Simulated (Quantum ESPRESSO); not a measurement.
# Band gap under strain: 2H-MoSSe monolayer

Runs of 2H-MoSSe monolayer, by PBE in Quantum ESPRESSO; each point is a run of its own.

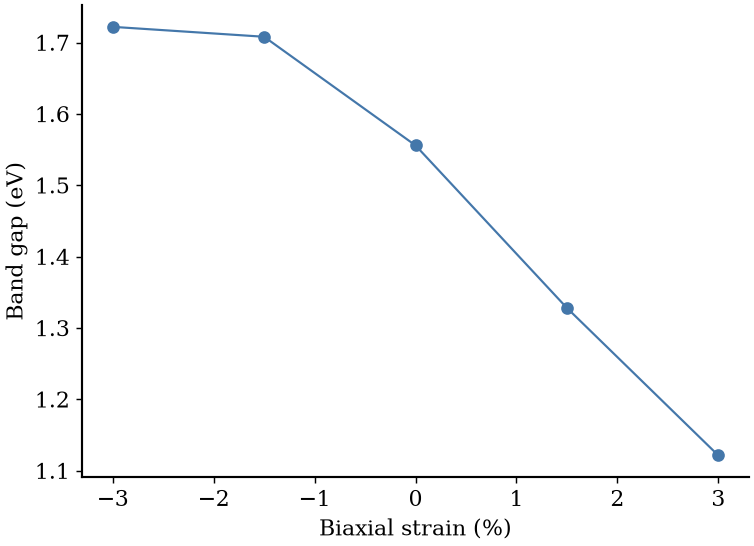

The gap is 1.56 eV in the starting cell, from which the strain counts, 1.72 eV at −3 % and 1.12 eV at +3 %. The gaps are taken between the mesh's k-points, so a finer mesh can make them a little smaller.

Values given without a source come from calculations.

Cost of the run (Quantum ESPRESSO, whole script of 5 runs, PBE, MoSeS, k-mesh 12×12×1, cutoff 40 Ry): 4.7 min of wall time on 2 MPI ranks of Arm Neoverse V1, shared host.

[This study's Quantum ESPRESSO runs used version 7.5.]
